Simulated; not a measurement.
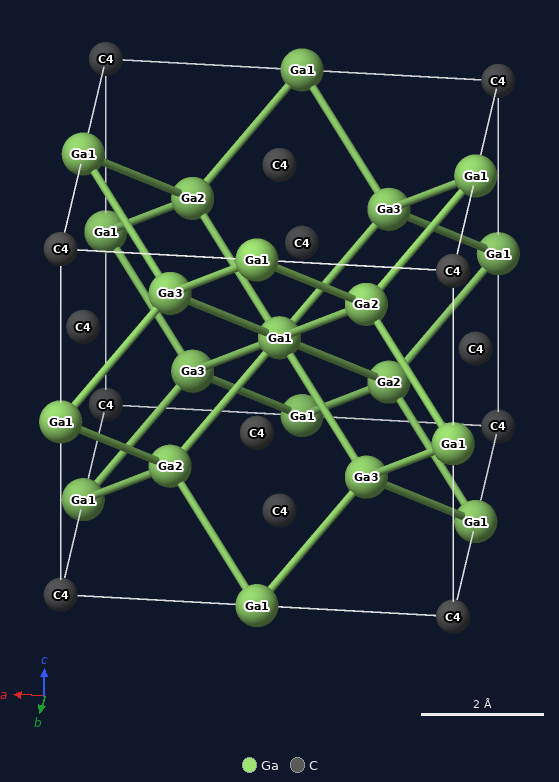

Fig. 1: The input geometry (ball-and-stick view of the cell 4 times as large as that of the calculation, set on its symmetry axes, seen at an oblique angle; atoms are numbered from 1 in the order of the input).

Single-point calculation of Ga₃C

- system: Ga₃C (Fm-3m, 4 atoms in the cell)
- method: DFT PBE, scalar-relativistic, plane waves, PAW, spin-polarised

The structure was made by swapping elements on the sites of another compound; it need not be a known phase. It belongs to a series of runs on one base structure; here: BiF3 (D0_3) type (Fm-3m, No. 225). Figures and captions count atoms from 1; the log counts them from 0 in places.

Input
```yaml
crystal:
  lattice:
    - [0.0, 3.2535398042, 3.2535398042]
    - [3.2535398042, 0.0, 3.2535398042]
    - [3.2535398042, 3.2535398042, 0.0]
  atoms:
    - { symbol: Ga, position: [0.5, 0.5, 0.5] }
    - { symbol: Ga, position: [0.25, 0.25, 0.25] }
    - { symbol: Ga, position: [0.75, 0.75, 0.75] }
    - { symbol: C, position: [0.0, 0.0, 0.0], spin: 1.0 }
basis:
  ecutwfc: 420
kpoints:
  mp_grid: { grid: [6, 6, 6] }
hamiltonian:
  xc: pbe
scf:
  occupations: { method: gaussian, width: 0.1 }
  lower_state_search: "off"
output:
  forces: true
  stress: true
  eigenvalues: true
  populations: true
magnetization:
  spin_polarized: true
```

Hardware: 1 thread of Intel Xeon @ 2.50GHz (Skylake/Cascade Lake), 192 GiB of memory available, shared host.

Launch command:
```bash
dft run input.yaml --threads 1 --pin off --max-ram 2560MiB --backend cpu --events-out ev --progress --plain --runs-dir out
```

Output
```
Engine: dft, x86_64-unknown-linux-gnu
Pseudopotentials: kind: paw
Pseudopotential: Ga, paw, valence charge 13, recommended cutoff 420 eV (normal), Ga.paw
Pseudopotential: C, paw, valence charge 4, recommended cutoff 420 eV (normal), C.paw
Functional definition: PBE
  parameter kappa = 0.804
  parameter beta = 0.06672455060314922
  exchange = pbe_x(kappa = kappa, mu = beta*pi^2/3)
  correlation = pbe_c(beta = beta)
Crystal: 4 atoms, lattice volume = 68.881 Å³
Basis set: ecut = 420 eV, 1363 PW (Γ), exchange–correlation on 64×64×64 points (8 copies of the dense FFT grid, shifted against one another)
Bands: 27, of which v1, the nominal top of the filled ones, is band 22 counted from 1 (21 counted from 0)
Symmetry: 48 space group operations
Space group: Fm-3m (ITA 225), of the structure as read, at distance tolerance 4.1e-5 Å
Magnetic group: BNS 225.116 (UNI 1618), of the structure as read, at distance tolerance 4.1e-5 Å
k-points: 16 of 216
Non-local potential: Ga, projectors of the file, l = 0: 2, l = 1: 2, l = 2: 3, l = 3: 1
Non-local potential: C, projectors of the file, l = 0: 2, l = 1: 2, l = 2: 1
PAW form: soft (Blöchl's): semilocal exchange-correlation on the pseudo side does not see the compensation charge
PAW one-centre angular grid: Ga, 590 points (default); XC on 64 Gauss nodes
PAW one-centre angular grid: C, 110 points (default); XC on 64 Gauss nodes
Initial density: superposition of atomic densities (chi_scale 0.1, normalization cell, long waves kept (reshape's long-wave potential 0.01 eV rms))
Starting moments: Σ|m| = 1 μB on 1 of 4 sites
Initial wavefunctions: pseudopotential atomic-orbital guess
Functional: x = pbe(κ = 0.804, μ = 0.2195149727645171), c = pbe(β = 0.06672455060314922)
iter 1 solved again at ethr=3.82e-4 eV; its pass at ethr=3.10e-3 eV (dr2=1.64e-1 eV) is discarded
SCF iter   1: F=—  HF=-11595.173486 eV  |F-HF|=—  |Δ(HF+E_count)|=         —  Δρ=1.83e-2 (↑1.83e-2 ↓1.69e-2)  dr2=1.64e-1  dr2_m=1.07e-1  M=0.206 μB ∫|m|=0.559 μB  β_m=0.30  ethr=3.82e-4  ⟨swp⟩=1.0  Hψ=4251  notcnv=0
preconditioner: auto → Kerker (q_TF=auto, 2.522 Å⁻¹)  [metal: Δε(μ)=0.079 eV  Ē_g=14.593 eV  σ=0.100 eV  W_gap=0.40  n_scr=14 (ndim 8)  ℏωp=29.3 eV  f_vac=0.000  D(μ)=1.72/eV (n_scr^D=14)]
spin=Collinear: Kerker preconditioning applied to the charge; magnetization (m = ρ↑ − ρ↓) channel mixes plain (no charge-response kernel on spin).
SCF iter   2: F=—  HF=-11595.209173 eV  |F-HF|=—  |Δ(HF+E_count)|=   3.57e-2  Δρ=1.42e-2 (↑1.42e-2 ↓1.29e-2)  dr2=9.86e-2  dr2_m=6.78e-2  M=0.203 μB ∫|m|=0.468 μB  β_m=0.30  ethr=3.80e-4  ⟨swp⟩=1.0  Hψ=865  notcnv=0
SCF iter   3: F=—  HF=-11595.217253 eV  |F-HF|=—  |Δ(HF+E_count)|=   8.08e-3  Δρ=8.68e-3 (↑8.68e-3 ↓8.07e-3)  dr2=4.11e-3  dr2_m=4.24e-2  M=0.197 μB ∫|m|=0.394 μB  β_m=0.30  ethr=2.29e-4  ⟨swp⟩=2.0  Hψ=1177  notcnv=0
SCF iter   4: F=—  HF=-11595.238159 eV  |F-HF|=—  |Δ(HF+E_count)|=   2.09e-2  Δρ=7.06e-3 (↑7.06e-3 ↓6.80e-3)  dr2=1.99e-3  dr2_m=2.97e-2  M=0.174 μB ∫|m|=0.335 μB  β_m=0.30  ethr=9.56e-6  ⟨swp⟩=1.8  Hψ=1050  notcnv=0
SCF iter   5: F=—  HF=-11595.252418 eV  |F-HF|=—  |Δ(HF+E_count)|=   1.43e-2  Δρ=6.02e-3 (↑5.71e-3 ↓6.02e-3)  dr2=1.88e-4  dr2_m=2.17e-2  M=0.145 μB ∫|m|=0.284 μB  β_m=0.30  ethr=4.64e-6  ⟨swp⟩=2.0  Hψ=1089  notcnv=0
SCF iter   6: F=—  HF=-11595.263187 eV  |F-HF|=—  |Δ(HF+E_count)|=   1.08e-2  Δρ=5.16e-3 (↑5.16e-3 ↓5.02e-3)  dr2=5.23e-5  dr2_m=1.63e-2  M=0.117 μB ∫|m|=0.241 μB  β_m=0.30  ethr=4.36e-7  ⟨swp⟩=2.1  Hψ=1579  notcnv=0
SCF iter   7: F=—  HF=-11595.271033 eV  |F-HF|=—  |Δ(HF+E_count)|=   7.85e-3  Δρ=4.38e-3 (↑4.38e-3 ↓4.38e-3)  dr2=2.04e-5  dr2_m=1.21e-2  M=0.093 μB ∫|m|=0.204 μB  β_m=0.30  ethr=1.22e-7  ⟨swp⟩=2.5  Hψ=1378  notcnv=0
SCF iter   8: F=—  HF=-11595.276781 eV  |F-HF|=—  |Δ(HF+E_count)|=   5.75e-3  Δρ=3.79e-3 (↑3.79e-3 ↓3.71e-3)  dr2=1.56e-5  dr2_m=8.86e-3  M=0.075 μB ∫|m|=0.172 μB  β_m=0.30  ethr=4.73e-8  ⟨swp⟩=2.6  Hψ=1605  notcnv=0
SCF iter   9: F=—  HF=-11595.280908 eV  |F-HF|=—  |Δ(HF+E_count)|=   4.13e-3  Δρ=3.19e-3 (↑3.19e-3 ↓3.19e-3)  dr2=3.25e-6  dr2_m=6.42e-3  M=0.061 μB ∫|m|=0.146 μB  β_m=0.30  ethr=3.62e-8  ⟨swp⟩=2.8  Hψ=1578  notcnv=0  defer=1
Mixer restart at iter 9: flushing history
spin-set hold released at iteration 9 (site moments contracting): the magnetisation degrees of freedom join the quasi-Newton model from the next iteration; the mixer history was flushed
SCF iter  10: F=—  HF=-11595.283866 eV  |F-HF|=—  |Δ(HF+E_count)|=   2.96e-3  Δρ=2.70e-3 (↑2.70e-3 ↓2.70e-3)  dr2=3.45e-6  dr2_m=4.61e-3  M=0.049 μB ∫|m|=0.123 μB  β_m=0.39  ethr=7.57e-9  ⟨swp⟩=3.1  Hψ=1717  notcnv=0  defer=1
SCF iter  11: F=—  HF=-11595.290047 eV  |F-HF|=—  |Δ(HF+E_count)|=   6.18e-3  Δρ=1.05e-3 (↑1.05e-3 ↓1.03e-3)  dr2=1.14e-6  dr2_m=6.83e-4  M=0.016 μB ∫|m|=0.049 μB  β_m=0.75  ethr=7.57e-9  ⟨swp⟩=3.7  Hψ=1815  notcnv=0  defer=1
SCF iter  12: F=—  HF=-11595.291104 eV  |F-HF|=—  |Δ(HF+E_count)|=   1.06e-3  Δρ=6.34e-5 (↑6.34e-5 ↓5.73e-5)  dr2=7.03e-7  dr2_m=2.17e-6  M=-0.002 μB ∫|m|=0.002 μB  β_m=0.87  ethr=2.65e-9  ⟨swp⟩=3.6  Hψ=1878  notcnv=0  defer=1
SCF iter  13: F=—  HF=-11595.291111 eV  |F-HF|=—  |Δ(HF+E_count)|=   6.62e-6  Δρ=2.63e-5 (↑2.63e-5 ↓1.80e-5)  dr2=1.14e-6  dr2_m=1.04e-7  M=-0.000 μB ∫|m|=0.001 μB  β_m=0.73  ethr=1.64e-9  ⟨swp⟩=2.0  Hψ=1588  notcnv=0  defer=1
iter 14 did not close the SCF: its close was put off for a magnetic moment that had not settled (scf_convergence_deferred on its scf_iter line)
SCF iter  14: F=-11595.291110 eV  HF=-11595.291110 eV  |F-HF|=3.13e-8  |Δ(HF+E_count)|=   3.30e-7  Δρ=7.67e-6 (↑7.67e-6 ↓7.56e-6)  dr2=3.57e-9  dr2_m=3.52e-8  M=-0.000 μB ∫|m|=0.001 μB  β_m=0.76  ethr=2.33e-10  ⟨swp⟩=4.1  Hψ=3701  notcnv=0
iter 15 did not close the SCF: its close was put off for a magnetic moment that had not settled (scf_convergence_deferred on its scf_iter line)
SCF iter  15: F=-11595.291110 eV  HF=-11595.291110 eV  |F-HF|=2.42e-9  |Δ(HF+E_count)|=   8.08e-8  Δρ=2.04e-6 (↑1.68e-6 ↓2.04e-6)  dr2=1.61e-9  dr2_m=1.64e-9  M=-0.000 μB ∫|m|=0.000 μB  β_m=0.78  ethr=8.30e-12  ⟨swp⟩=1.8  Hψ=2873  notcnv=0
iter 16 did not close the SCF: its close was put off for a magnetic moment that had not settled (scf_convergence_deferred on its scf_iter line)
SCF iter  16: F=-11595.291110 eV  HF=-11595.291110 eV  |F-HF|=5.58e-10  |Δ(HF+E_count)|=   6.31e-9  Δρ=7.24e-7 (↑6.96e-7 ↓7.24e-7)  dr2=2.27e-10  dr2_m=2.79e-10  M=-0.000 μB ∫|m|=0.000 μB  β_m=0.83  ethr=3.74e-12  ⟨swp⟩=1.2  Hψ=2586  notcnv=0
SCF iter  17: F=-11595.291110 eV  HF=-11595.291110 eV  |F-HF|=1.33e-10  |Δ(HF+E_count)|=   1.07e-9  Δρ=2.61e-7 (↑2.59e-7 ↓2.61e-7)  dr2=3.33e-12  dr2_m=4.14e-11  M=-0.000 μB ∫|m|=0.000 μB  ethr=1.00e-12  ⟨swp⟩=1.0  Hψ=2537  notcnv=0
the search or the solves at the SCF's close seem to have found levels that the self-consistency loop had missed (the run counts 1). By its estimate they hold under 1e-12 electrons; where the run keeps them, the occupations were computed again with them
WARN: the starting moments were not kept: the SCF closed with an absolute magnetisation of 1.7e-5 μB, where they sum to 1 μB in size (1 site). That is at most 0.1 of that sum. Measured as dr2_m measures the in/out step, that magnetisation stands 1.8e-11 eV from none, at or under the dr2_threshold of 1.0e-7 eV: it is no larger than a step whose dr2_m would equal this threshold. The system may hold no moment; this SCF shows only that its start led to no more than that. To try another start: raise the starting moments (crystal.atoms[].spin, magnetization.per_species, magnetization.initial_magnetization, or on a non-collinear deck that types none of these the spinor_matrix: blocks that start its atoms; where the total moment is fixed, keep their sum and leave initial_magnetization as it is; typed ones take the place of any that the run laid by itself, positive ones on a crystal's lanthanoids without a Hubbard term where scf.initial_density.shell_occupations: [] is typed) or, if the notice of its spin-set hold's release reads "site moments contracting" or "site moments show no strong build", lengthen the hold (scf.mixing.spin_hold: { on: { confirm: 4 } }). Each may lead to a state that holds a moment. A second SCF, from the converged charge density, with the starting moments and any scf.initial_density.shell_occupations laid on it anew, would have followed, and was not run: the deck does not ask for one (magnetization.retry_lost_moments is false, the default). To let it run, set magnetization.retry_lost_moments: true and run the deck again, where that key's refused combinations let it; where memory then withholds it, that run's warning says so.
SCF 1 converged in 17 iterations: F = -11595.291110 eV  dr2 = 3.33e-12
  greatest PAW one-centre occupation: 0.995 electrons in one spin orbital (limit 2), on the Ga atom at site 0 (counted from 0), in its partial waves of l = 2
```

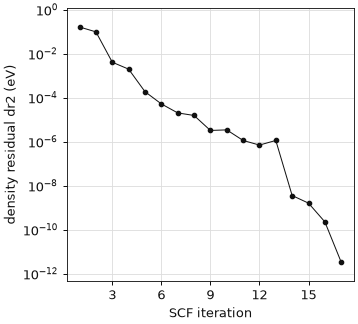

Fig. 2: Convergence of the self-consistent field: density residual dr2 against the SCF iteration. The residual falls almost steadily, with no more than small rises.

```
SCF converged after 17 iterations
Magnetization: -0.0000 μB (21.5000 up, 21.5000 down)
Absolute magnetization: 0.0000 μB (∫|ρ↑−ρ↓|, with the PAW one-centre terms)
Spin contamination: 0.0000 ħ² per cell (⟨S²⟩ above its minimum at these occupations)
Per-site moments (μB) at R_I (Å): [(-4.601929985527664e-6, 1.1622798505976826), (-7.035277680918995e-7, 1.1622798505976826), (-7.035277680352283e-7, 1.1622798505976824), (1.5631131113267721e-6, 1.1622798505976824)]
Free energy (F): -11595.291110 eV
Harris-Foulkes:  -11595.291110 eV  (|F-HF|=1.33e-10)
Internal energy: -11595.283162 eV  (E = F + TS)
E sigma→0 (E₀):  -11595.287136 eV
Entropy (-TS):   -0.007948 eV (-1.987 meV/atom)
Fermi energy:    8.834740 eV
--- Per-component energies (eV) ---
  E_band       = -136.273970
  E_kinetic    = 415.907662
  E_local      = -5662.257787  (includes V_loc(G=0)·N_el)
  E_nonlocal   = 1295.098374
  E_hartree    = 2631.894472
  E_xc         = -251.554459
  E_vxc        = -227.589044  (∫ρ·V_xc dr)
  E_paw        = -6053.888084  (= ΣΔE_a)
  E_vpaw       = -1221.221728  (= ΣTr[D̂ρ^β])
  E_aug_tail   = -0.000406  (compensation charges beyond the density's cutoff)
  E_ewald      = -3970.482933
  E_smearing   = -0.007948  (= −TS)
  E_closure    = -0.000000  (closes the sum)
  Σ components = -11595.291110   (vs F -11595.291110, Δ=0.00e0)
--- Forces (eV/Å), atoms counted from 1 ---
  atom   1  Ga     0.00000000    -0.00000000    -0.00000000
  atom   2  Ga     0.00000000     0.00000000    -0.00000000
  atom   3  Ga     0.00000000    -0.00000000     0.00000000
  atom   4  C     -0.00000000     0.00000000     0.00000000
  max |Σ_I F_I| component: 1.85e-17 eV/Å
--- Stress (GPa, compression-positive) ---
       -5.773529       0.000000       0.000000
       -0.000000      -5.773529      -0.000000
        0.000000       0.000000      -5.773529
  P = ⅓ Tr σ = -5.7735 GPa (-57.735 kbar)
--- Band table (eV; the first three rows and the last of 32) ---
  k-point 0 ↑: bands = ["-6.4075", "-6.4075", "-6.3851", "-6.3851", "-6.3851", "-6.2649", "-6.2649", "-6.2649", "-6.1578", "-6.1578", "-6.1056", "-6.1056", "-6.0940", "-6.0940", "-6.0940", "-3.0577", "2.5356", "7.0731", "7.4147", "7.4147", "7.4147", "9.1377", "9.1377", "9.1377", "9.8342", "10.0898", "10.0898"]
  k-point 1 ↑: bands = ["-6.3968", "-6.3968", "-6.3967", "-6.3920", "-6.3920", "-6.2511", "-6.2511", "-6.2341", "-6.1607", "-6.1607", "-6.1224", "-6.1224", "-6.1183", "-6.0883", "-6.0883", "-2.7973", "2.2283", "5.5151", "7.1276", "7.1276", "7.7292", "8.0053", "9.0791", "9.0791", "10.3819", "10.3819", "11.0652"]
  k-point 2 ↑: bands = ["-6.4142", "-6.4142", "-6.3999", "-6.3570", "-6.3570", "-6.2255", "-6.2255", "-6.1916", "-6.1768", "-6.1768", "-6.1696", "-6.1449", "-6.1449", "-6.0861", "-6.0861", "-2.0490", "1.1825", "4.1313", "6.8626", "6.8626", "6.8768", "8.3172", "8.3172", "9.0139", "11.8258", "11.8258", "12.7892"]
  k-point 15 ↓: bands = ["-6.4241", "-6.4222", "-6.4055", "-6.3698", "-6.2990", "-6.2549", "-6.2211", "-6.2205", "-6.1838", "-6.1745", "-6.1706", "-6.1420", "-6.1279", "-6.0900", "-6.0603", "-0.7192", "1.5423", "2.0344", "2.7257", "6.2878", "7.2893", "8.9195", "9.7711", "11.1418", "12.2718", "14.2179", "15.1797"]
--- Löwdin populations: 4 sites ---
  site symbol       q [e]    m [muB]
     0     Ga     12.9647    -0.0000
     1     Ga     12.7929    -0.0000
     2     Ga     12.7929    -0.0000
     3      C      4.3704     0.0000
  spilling = 0.001840 (of n_electrons = 43.000000)
```

File populations.tsv
```
# site	symbol	l	j	q_up	q_dn
# orbitals = lowdin
# n_electrons = 43.000000
# spilling = 0.001840
0	Ga	0_4S	-	0.658830	0.658830
0	Ga	1_4P	-	0.830984	0.830994
0	Ga	2_3D	-	4.992520	4.992520
1	Ga	0_4S	-	0.658646	0.658645
1	Ga	1_4P	-	0.743284	0.743287
1	Ga	2_3D	-	4.994519	4.994519
2	Ga	0_4S	-	0.658646	0.658645
2	Ga	1_4P	-	0.743284	0.743287
2	Ga	2_3D	-	4.994519	4.994519
3	C	0_2S	-	0.878793	0.878793
3	C	1_2P	-	1.306399	1.306397
```

Results in brief

| quantity | value |
| --- | --- |
| outcome | converged |
| space group (tolerance 0.01 Å) | Fm-3m (225) |
| electrons treated | 43 |
| free energy | −11595.2911 eV |
| Fermi energy | 8.835 eV |
| gap on the k-point mesh | none (metallic) |
| net moment of the cell | 0.00 μB |
| integrated absolute moment | 0.00 μB |
| pressure | −5.77 GPa |
| largest force (length of the vector) | under 0.001 eV/Å |
| wall time | 11 s |
| peak memory | 0.41 GiB |

The program warns: some starting moments were not kept. The cell is under a tension of 5.8 GPa at this level, so it is not at its equilibrium volume.
